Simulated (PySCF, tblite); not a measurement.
# C₆H₁₅B₂N: geometry, infrared bands and NMR shifts

Wanted: the infrared bands and NMR shifts of C₆H₁₅B₂N (`C#C[B@@H-](CB(C)C)[NH2+]C`), by calculation.

Programs: tblite 0.8.0 and PySCF 2.14.0, with density-fitted response routines of our own. Each step states its level of theory. These are calculated values for one molecule in the gas phase, unless marked as measured. Atoms count from 0, in the outputs and in this text.

### 1 Starting geometry

24 atoms, charge 0, multiplicity 1; geometry from: force field or distance geometry start.

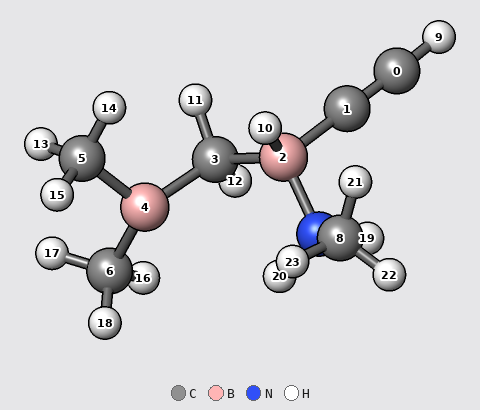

As it starts; carbon grey, boron pink, nitrogen blue, hydrogen white, atoms numbered.

### 2 Relaxing the molecule with GFN2-xTB

The job: settings as JSON, then the geometry in Å.

```
{"job": {"kind": "relax", "xc": "GFN2-xTB", "basis": "xTB"}, "charge": 0, "multiplicity": 1}
C      2.638700     2.625400    -0.524900
C      1.908800     1.688600    -0.283300
B      0.981300     0.475600     0.040400
C     -0.502000     0.913200    -0.365800
B     -1.586100    -0.225200    -0.092900
C     -2.294200    -0.135200     1.339200
C     -2.599100    -0.629000    -1.279900
N      1.518000    -0.669100    -0.803200
C      2.325400    -1.506100     0.058800
H      3.250700     3.464200    -0.732500
H      1.066300     0.229700     1.207800
H     -0.776000     1.783600     0.275300
H     -0.523400     1.226000    -1.408300
H     -3.207300     0.432000     1.161800
H     -1.615500     0.390300     2.029700
H     -2.511200    -1.174700     1.674700
H     -2.352000    -0.104800    -2.216300
H     -3.618600    -0.343100    -0.971700
H     -2.576000    -1.716100    -1.381200
H      2.118700    -0.262500    -1.566900
H      0.710600    -1.203400    -1.211300
H      2.803700    -0.919800     0.856200
H      3.132800    -2.008500    -0.493400
H      1.694800    -2.311300     0.528600
```

The run is started by

```console
$ OMP_NUM_THREADS=1 python probes_run.py task.json out
```

The driver reads the jobs from task.json and runs them one after another.

Log:

```text
step      E/eV     max force
  0    -700.71171    2.773
  1    -701.06428    3.080
  2    -701.05018    6.220
  3    -701.34563    0.626
  4    -701.38953    0.719
  5    -701.45427    0.852
  6    -701.48878    0.542
  7    -701.52864    0.422
  8    -701.56080    0.498
  9    -701.58861    0.511
 10    -701.60800    0.263
 11    -701.62456    0.325
 12    -701.63942    0.348
 13    -701.65296    0.323
 14    -701.66732    0.269
 15    -701.68331    0.245
 16    -701.69706    0.269
 17    -701.70597    0.212
 18    -701.71084    0.165
 19    -701.71443    0.144
 20    -701.71847    0.186
 21    -701.72219    0.158
 22    -701.72552    0.138
 23    -701.72919    0.153
 24    -701.73395    0.160
 25    -701.73955    0.205
 26    -701.74521    0.174
 27    -701.75044    0.194
 28    -701.75562    0.186
 29    -701.76131    0.232
 30    -701.76710    0.193
 31    -701.77200    0.139
 32    -701.77542    0.143
 33    -701.77834    0.149
 34    -701.78156    0.146
 35    -701.78477    0.119
 36    -701.78772    0.126
 37    -701.79044    0.141
 38    -701.79331    0.149
 39    -701.79719    0.248
 40    -701.80157    0.181
 41    -701.80828    0.168
 42    -701.81067    0.161
 43    -701.81597    0.185
 44    -701.82134    0.222
 45    -701.82796    0.211
 46    -701.83287    0.183
 47    -701.83629    0.146
 48    -701.83871    0.195
 49    -701.84241    0.143
 50    -701.84834    0.121
 51    -701.85230    0.124
 52    -701.85580    0.137
 53    -701.85834    0.104
 54    -701.86054    0.094
 55    -701.86200    0.081
 56    -701.86318    0.079
 57    -701.86443    0.079
 58    -701.86597    0.085
 59    -701.86771    0.079
 60    -701.86974    0.073
 61    -701.87134    0.080
 62    -701.87253    0.080
 63    -701.87362    0.083
 64    -701.87489    0.099
 65    -701.87641    0.096
 66    -701.87783    0.096
 67    -701.87908    0.104
 68    -701.88035    0.086
 69    -701.88212    0.096
 70    -701.88370    0.108
 71    -701.88520    0.084
 72    -701.88645    0.087
 73    -701.88786    0.083
 74    -701.88980    0.122
 75    -701.89230    0.146
 76    -701.89476    0.127
 77    -701.89667    0.104
 78    -701.89804    0.083
 79    -701.89923    0.085
 80    -701.90073    0.090
 81    -701.90241    0.109
 82    -701.90401    0.090
 83    -701.90538    0.076
 84    -701.90646    0.072
 85    -701.90739    0.074
 86    -701.90825    0.075
 87    -701.90910    0.067
 88    -701.90999    0.074
 89    -701.91097    0.068
 90    -701.91208    0.086
 91    -701.91322    0.078
 92    -701.91421    0.082
 93    -701.91493    0.049
 94    -701.91542    0.036
 95    -701.91582    0.056
 96    -701.91616    0.050
 97    -701.91643    0.045
 98    -701.91662    0.035
 99    -701.91676    0.025
100    -701.91688    0.027
101    -701.91700    0.036
102    -701.91713    0.031
103    -701.91728    0.033
104    -701.91743    0.028
105    -701.91758    0.037
106    -701.91774    0.084
107    -701.91797    0.056
108    -701.91857    0.042
109    -701.91893    0.045
110    -701.91931    0.039
111    -701.91958    0.035
112    -701.91988    0.027
113    -701.92016    0.040
114    -701.92041    0.037
115    -701.92060    0.025
116    -701.92074    0.023
117    -701.92087    0.020
118    -701.92098    0.021
119    -701.92107    0.022
120    -701.92115    0.022
121    -701.92128    0.021
122    -701.92144    0.029
123    -701.92161    0.028
124    -701.92175    0.023
125    -701.92185    0.023
126    -701.92196    0.023
127    -701.92209    0.026
128    -701.92224    0.025
129    -701.92242    0.027
130    -701.92260    0.028
131    -701.92278    0.025
132    -701.92295    0.028
133    -701.92315    0.035
134    -701.92338    0.041
135    -701.92359    0.025
136    -701.92373    0.022
137    -701.92385    0.027
138    -701.92400    0.030
139    -701.92417    0.027
140    -701.92430    0.021
141    -701.92437    0.015
142    -701.92441    0.016
143    -701.92446    0.016
144    -701.92452    0.016
145    -701.92459    0.013
146    -701.92464    0.013
147    -701.92469    0.015
148    -701.92474    0.017
149    -701.92479    0.016
150    -701.92486    0.018
151    -701.92495    0.020
152    -701.92504    0.017
153    -701.92513    0.017
154    -701.92521    0.017
155    -701.92528    0.016
156    -701.92533    0.014
157    -701.92537    0.012
158    -701.92539    0.008
```

Relaxation path: (not every step is listed) (the energy doesn't fall at every step)

```
step  energy from step 0 (eV)  largest force (eV/Å)
   0                   0.0000                2.7729
   1                  -0.3526                3.0799
   2                  -0.3385                6.2196
   3                  -0.6339                0.6258
   4                  -0.6778                0.7192
   5                  -0.7426                0.8520
   6                  -0.7771                0.5422
   7                  -0.8169                0.4223
   8                  -0.8491                0.4981
  22                  -1.0138                0.1377
  36                  -1.0760                0.1258
  50                  -1.1366                0.1214
  64                  -1.1632                0.0986
  78                  -1.1863                0.0825
  92                  -1.2025                0.0819
 106                  -1.2060                0.0844
 120                  -1.2094                0.0220
 134                  -1.2117                0.0406
 148                  -1.2130                0.0167
 153                  -1.2134                0.0168
 154                  -1.2135                0.0167
 155                  -1.2136                0.0159
 156                  -1.2136                0.0145
 157                  -1.2137                0.0122
 158                  -1.2137                0.0079
```

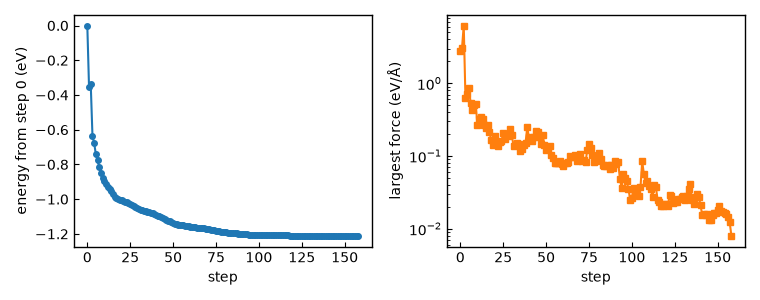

Energy and force, step by step.

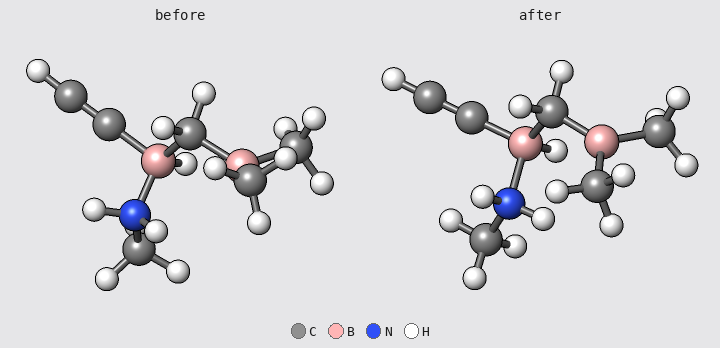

The geometry before (left) and after (right).

Close pairs (by a distance rule), those that changed most:

```
  bond  before (Å)  after (Å)  change (Å)
 B2–N7       1.520      1.652      +0.132
 B2–C3       1.599      1.661      +0.062
 C3–B4       1.596      1.551      -0.044
C8–H23       1.125      1.088      -0.037
N7–H19       1.053      1.017      -0.036
N7–H20       1.051      1.017      -0.034
C3–H11       1.115      1.089      -0.026
C5–H15       1.114      1.089      -0.025
```

The next job starts from the end point, and lists it.

### 3 Vibrational analysis with GFN2-xTB

The job: settings as JSON, then the geometry in Å.

```
{"job": {"kind": "ir", "xc": "GFN2-xTB", "basis": "xTB"}, "charge": 0, "multiplicity": 1}
C      2.857054     2.390633    -0.331405
C      1.979195     1.616893    -0.056726
B      0.832203     0.626806     0.269060
C     -0.629929     1.209799    -0.261824
B     -1.740134     0.140659    -0.085280
C     -2.522685     0.006802     1.284116
C     -2.091328    -0.900079    -1.240723
N      1.130710    -0.704953    -0.661052
C      2.367842    -1.410742    -0.342900
H      3.623057     3.076687    -0.557247
H      0.825457     0.255290     1.401195
H     -0.817075     2.101651     0.335160
H     -0.501395     1.538945    -1.295738
H     -3.381513     0.678882     1.273689
H     -1.916542     0.303707     2.136739
H     -2.913809    -0.991426     1.475322
H     -1.542257    -0.759035    -2.171997
H     -3.150191    -0.819162    -1.485899
H     -1.949444    -1.933996    -0.918906
H      1.150882    -0.366327    -1.619602
H      0.318039    -1.307399    -0.559099
H      3.197834    -0.710743    -0.423877
H      2.540191    -2.259653    -1.007300
H      2.322103    -1.763474     0.685315
```

Log:

```text
mode    cm-1     km/mol
  1      30.8      2.92
  2      65.1      0.33
  3      78.7      0.38
  4      85.4      2.51
  5     101.4      0.55
  6     123.0      5.55
  7     152.5      1.97
  8     169.4      3.44
  9     200.2      1.49
 10     224.2      2.80
 11     287.3      2.50
 12     296.5      1.13
 13     330.9      1.58
 14     390.7      2.58
 15     425.0      1.78
 16     431.4      0.68
 17     614.6     34.05
 18     655.8      8.08
 19     674.6      7.78
 20     705.9     10.20
 21     717.9     53.38
 22     733.1      5.54
 23     775.7     20.82
 24     845.0      9.52
 25     858.3      7.20
 26     875.0    154.87
 27     891.5     10.33
 28     903.8      9.74
 29     955.9     18.14
 30     993.6     52.95
 31    1058.5     59.88
 32    1067.6    160.60
 33    1082.1     14.90
 34    1101.9     38.92
 35    1152.6    235.84
 36    1182.3    203.84
 37    1203.0    197.66
 38    1214.0     77.31
 39    1249.3      8.92
 40    1389.2     25.62
 41    1396.4     12.35
 42    1408.9      3.77
 43    1467.4      4.16
 44    1485.0     21.28
 45    1496.8     20.97
 46    1497.9     11.43
 47    1501.1      4.61
 48    1509.1      3.53
 49    1514.1      5.06
 50    1523.0     11.56
 51    2225.3      1.50
 52    2445.9    194.59
 53    2953.7     75.47
 54    2970.1     55.52
 55    2990.9     37.21
 56    2992.5     87.76
 57    2994.3     36.63
 58    3003.7     52.10
 59    3011.5     39.21
 60    3015.0     65.19
 61    3036.2     31.98
 62    3040.5      5.08
 63    3048.8     11.28
 64    3343.6     19.52
 65    3364.6      8.09
 66    3371.6     15.57
```

Which atoms move in the most intense modes:

```
cm⁻¹  km/mol                                  atoms
 875   154.9            B4 20 %, H13 12 %, H18 12 %
1068   160.6           H10 37 %, H19 21 %, H22 11 %
1153   235.8   H11 30 %, H12 18 %, B4 14 %, C3 13 %
1182   203.8                      B4 41 %, H12 25 %
1203   197.7                      B4 58 %, H12 14 %
1214    77.3  H20 27 %, H19 18 %, N7 18 %, H22 13 %
2446   194.6                               H10 93 %
2992    87.8                               H16 80 %
```

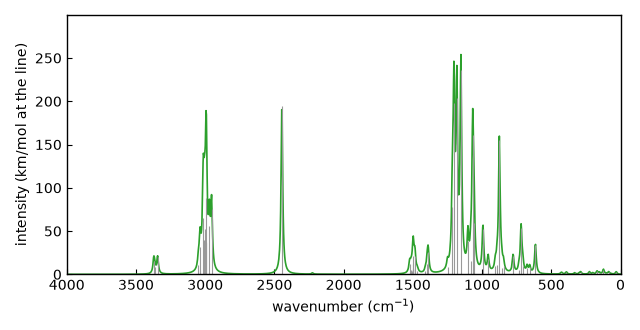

The infrared spectrum from these modes, unscaled. Lines are broadened to a width of 14 cm⁻¹ (Lorentzian).

### 4 Shielding tensors: PBE0/pcSseg-1

The job, as its differences from that of step 3:

```diff
@@ -1,2 +1,2 @@
-{"job": {"kind": "ir", "xc": "GFN2-xTB", "basis": "xTB"}, "charge": 0, "multiplicity": 1}
+{"job": {"kind": "nmr", "xc": "PBE0", "basis": "pcSseg-1"}, "charge": 0, "multiplicity": 1}
 C      2.857054     2.390633    -0.331405
```

Method: GIAO PBE0/pcSseg-1 NMR shielding, non-relativistic, gas phase.

Log:

```text
coarse grid: 19056 points
cycle   1  E = -341.4478128428  dE =  7.768e-01  |g| = 6.712e-01  |ddm| = 4.145e+00
cycle   2  E = -341.4187199849  dE =  2.909e-02  |g| = 7.543e-01  |ddm| = 1.570e+00
cycle   3  E = -341.5664400505  dE = -1.477e-01  |g| = 2.050e-01  |ddm| = 8.632e-01
cycle   4  E = -341.5765488192  dE = -1.011e-02  |g| = 4.811e-02  |ddm| = 1.679e-01
cycle   5  E = -341.5770676938  dE = -5.189e-04  |g| = 1.480e-02  |ddm| = 4.462e-02
cycle   6  E = -341.5771185264  dE = -5.083e-05  |g| = 2.979e-03  |ddm| = 1.568e-02
cycle   7  E = -341.5771206099  dE = -2.083e-06  |g| = 7.633e-04  |ddm| = 3.389e-03
final grid: 181240 points
cycle   8  E = -341.6229833766  dE = -7.389e-05  |g| = 1.011e-02  |ddm| = 4.356e-02
cycle   9  E = -341.6229786708  dE =  4.706e-06  |g| = 1.112e-02  |ddm| = 1.897e-02
cycle  10  E = -341.6230092956  dE = -3.062e-05  |g| = 1.683e-03  |ddm| = 1.002e-02
cycle  11  E = -341.6230099438  dE = -6.483e-07  |g| = 4.686e-04  |ddm| = 1.464e-03
cycle  12  E = -341.6230099928  dE = -4.893e-08  |g| = 1.717e-04  |ddm| = 4.410e-04
cycle  13  E = -341.6230099997  dE = -6.914e-09  |g| = 2.940e-05  |ddm| = 1.559e-04
cycle  14  E = -341.6230099999  dE = -1.788e-10  |g| = 8.541e-06  |ddm| = 2.845e-05
converged SCF energy = -341.6230099999

GIAO shielding tensors (ppm)
atom      isotropic    diamagn.    paramagn.     s11        s22        s33       span
  0 C       94.027     262.682    -168.655     18.464     28.158    235.459    216.995
  1 C       82.836     259.156    -176.321    -27.143    -19.169    294.820    321.964
  2 B      119.871     186.736     -66.865    104.860    117.194    137.559     32.699
  3 C      147.815     255.105    -107.290    114.912    161.922    166.612     51.700
  4 B       13.195     190.182    -176.987    -60.197    -23.140    122.920    183.117
  5 C      173.361     252.438     -79.077    156.593    175.872    187.618     31.025
  6 C      169.497     254.757     -85.260    154.681    168.108    185.704     31.023
  7 N      203.233     323.753    -120.519    191.116    199.144    219.440     28.324
  8 C      155.299     242.005     -86.705    134.650    143.391    187.858     53.208
  9 H       29.919      34.385      -4.466     24.974     25.095     39.688     14.713
 10 H       29.441      31.471      -2.029     27.857     29.405     31.062      3.205
 11 H       30.235      32.605      -2.371     26.392     29.732     34.580      8.188
 12 H       30.667      33.835      -3.167     28.327     30.110     33.565      5.237
 13 H       31.189      29.127       2.061     27.149     28.981     37.435     10.287
 14 H       30.513      32.186      -1.673     26.682     30.342     34.515      7.833
 15 H       31.086      31.047       0.039     27.610     29.909     35.739      8.129
 16 H       31.240      33.739      -2.499     27.625     31.481     34.615      6.990
 17 H       30.573      29.730       0.844     26.356     28.840     36.525     10.169
 18 H       31.319      32.303      -0.984     28.334     30.243     35.380      7.046
 19 H       29.374      34.340      -4.966     24.156     27.788     36.178     12.022
 20 H       29.103      36.709      -7.606     19.994     27.570     39.745     19.752
 21 H       28.207      27.231       0.976     22.748     28.788     33.085     10.337
 22 H       29.314      26.536       2.779     24.144     26.891     36.908     12.764
 23 H       29.368      28.154       1.214     25.152     27.330     35.621     10.468
```

Wall time 1.8 min (1 thread of Arm Neoverse N1, shared host); peak memory 1 GiB.

The references, computed at this level on geometries of the same kind, shield at (ppm): 1H TMS 31.72, 13C TMS 186.9, 15N NH3 267.7, 11B BF3·OEt2 100.1. Their shielding less the atom's gives the shift. The references are single molecules in the gas phase, so shifts against H2O, NH3, PH3, H3PO4 or CFCl3 are not on the usual liquid scales and can be off by tens of ppm. Atoms listed in one row are averaged.

```
                       atoms                                     environment  σ (ppm)  δ (ppm)  δ scaled to CDCl3
                          C1                                   alkyne carbon     82.8    104.1               99.7
                          C0                          terminal alkyne carbon     94.0     92.9               88.8
                          C3                           sp3 CH2 bonded to 2 B    147.8     39.1               36.3
                          C8                       methyl carbon bonded to N    155.3     31.6               29.0
                      C5, C6                       methyl carbon bonded to B    171.4     15.5               13.2
               H21, H22, H23         hydrogen on a methyl carbon bonded to N    28.96     2.75               2.70
                         H20  hydrogen on a donor nitrogen of a Lewis adduct    29.10     2.61                  –
                         H19  hydrogen on a donor nitrogen of a Lewis adduct    29.37     2.34                  –
                         H10            hydrogen on a boron bonded to 2 C, N    29.44     2.28                  –
                          H9            hydrogen on a terminal alkyne carbon    29.92     1.80               1.80
                         H11            hydrogen on an sp3 CH2 bonded to 2 B    30.23     1.48               1.50
                         H12            hydrogen on an sp3 CH2 bonded to 2 B    30.67     1.05               1.09
H13, H14, H15, H16, H17, H18         hydrogen on a methyl carbon bonded to B    30.99     0.73               0.79
                          B4                             boron bonded to 3 C     13.2     86.9                  –
                          B2                       boron bonded to 2 C, N, H    119.9    -19.8                  –
                          N7                donor nitrogen of a Lewis adduct    203.2     64.5                  –
```

The scaled column applies a straight-line fit of computed shieldings to shifts measured in CDCl3 (root-mean-square error 0.16 ppm for H, 1.9 ppm for C).

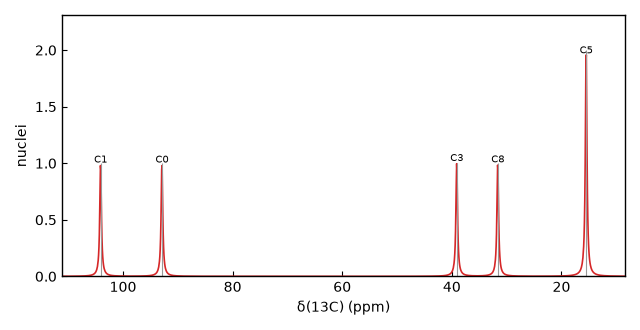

13C lines at the computed shifts, without couplings. Lines are broadened to a width of 0.35 ppm (Lorentzian).

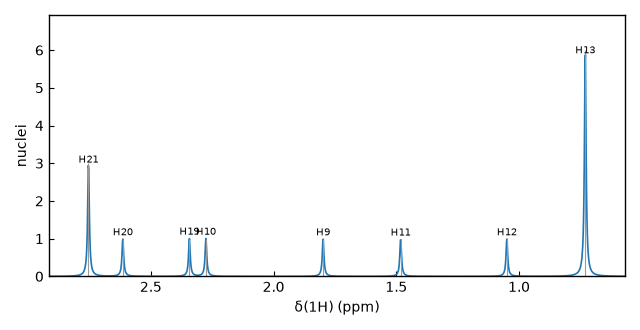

1H lines at the computed shifts, without couplings. Lines are broadened to a width of 0.01 ppm (Lorentzian).

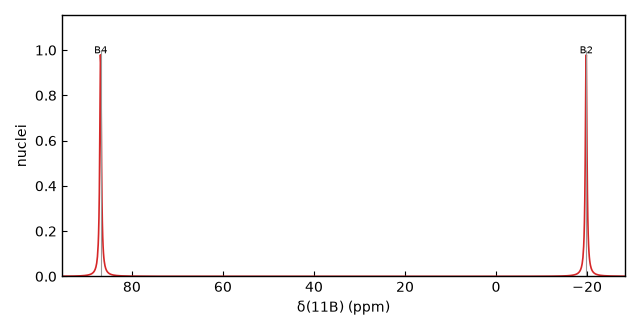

11B lines at the computed shifts, without couplings. Lines are broadened to a width of 0.43 ppm (Lorentzian).

The run also stored atomic charges by several schemes (e):

```
 atoms  Mulliken    IAO  Hirshfeld  ESP fit
    C0     -0.37  -0.28      -0.15    -0.33
    C1     -0.02  -0.12      -0.12    -0.37
    B2      0.26  -0.06       0.04     0.68
    C3     -0.57  -0.52      -0.22    -0.82
    B4      0.34   0.31       0.19     0.74
C5, C6     -0.51  -0.58      -0.20    -0.74
    N7     -0.44  -0.27      -0.04    -0.38
    C8     -0.13  -0.31      -0.04    -0.29
```

ESP fit charges:

C0 -0.33; C1 -0.37; B2 0.68; C3 -0.82; B4 0.74; C5 -0.79; C6 -0.70; N7 -0.38; C8 -0.29; H9 0.26; H10 -0.24; H11 0.18; H12 0.13; H13 0.18; H14 0.16; H15 0.16; H16 0.10; H17 0.18; H18 0.13; H19 0.32; H20 0.31; H21 0.15; H22 0.12; H23 0.14

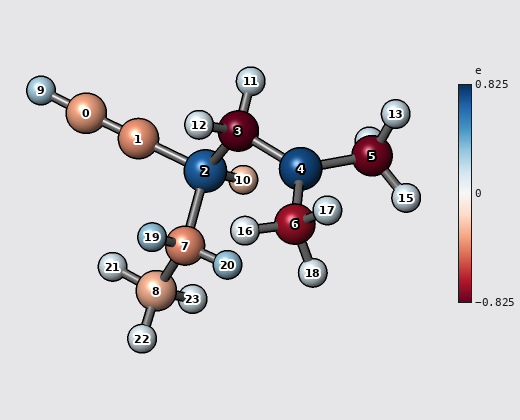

ESP fit charges, as colours on the atoms.

Mayer bond orders: C0–C1 2.56, C1–B2 0.91, B2–C3 0.88, C3–B4 1.12, B4–C5 1.04, B4–C6 1.02, B2–N7 0.56, N7–C8 0.96.

The fields below are evaluated on a grid from the run's orbitals.

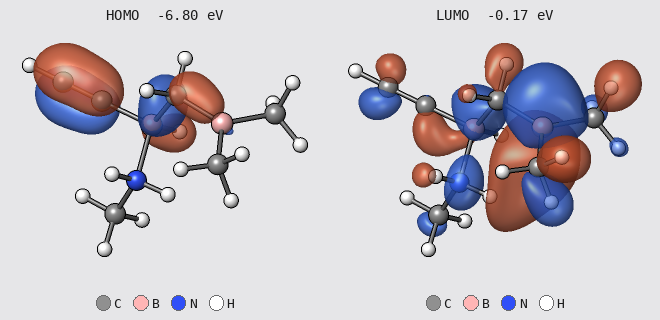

PBE0/pcSseg-1 orbitals near the gap, drawn at the value that encloses 70 % of each; the two colours are the two signs.

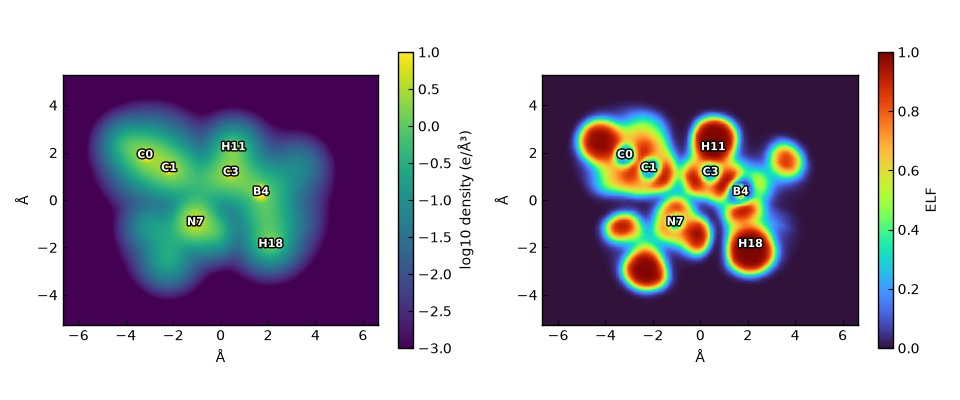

Density (left) and ELF (right) in a plane through or near 7 of the atoms.

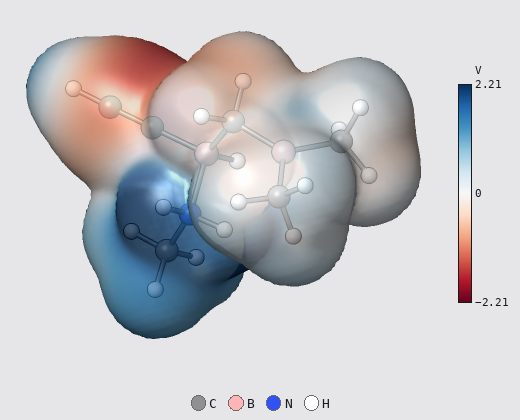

Electrostatic potential on the surface of density 0.002 e/bohr³; red is low, blue high. It runs from -1.52 V near C1 to 2.21 V near H19.

### 5 What came out

```
                                                               quantity                                               value
                              strongest single infrared mode (GFN2-xTB)                               1153 cm⁻¹, 236 km/mol
                                           zero-point energy (GFN2-xTB)                                      127.1 kcal/mol
13C shifts against TMS (PBE0/pcSseg-1, means over atoms taken as alike)                   104.1, 92.9, 39.1, 31.6, 15.5 ppm
 1H shifts against TMS (PBE0/pcSseg-1, means over atoms taken as alike)  2.75, 2.61, 2.34, 2.28, 1.80, 1.48, 1.05, 0.73 ppm
                            11B shifts against BF3·OEt2 (PBE0/pcSseg-1)                                     86.9, -19.8 ppm
                                 15N shifts against NH3 (PBE0/pcSseg-1)                                            64.5 ppm
                                  surface potential, least and greatest                                  -1.52 V and 2.21 V
```

What this shows: Over 158 steps the energy fell by 1.214 eV; of the close pairs, B2–N7 changed most, 1.520 to 1.652 Å. All 66 modes are real, so the xTB geometry is a minimum. The strongest single mode, at 1153 cm⁻¹, is spread over several atoms, H11, H12, B4, C3 among them. Unscaled tight-binding wavenumbers are off by several per cent, some by more. Its intensities can rank the bands wrongly. The most deshielded hydrogen is H21, H22, H23 (mean) (hydrogen on a methyl carbon bonded to N), at 2.75 ppm: its carbon carries N, which withdraws density. At PBE0/pcSseg-1: Shielding is most anisotropic at C1 (span 322 ppm, paramagnetic term -176 ppm).
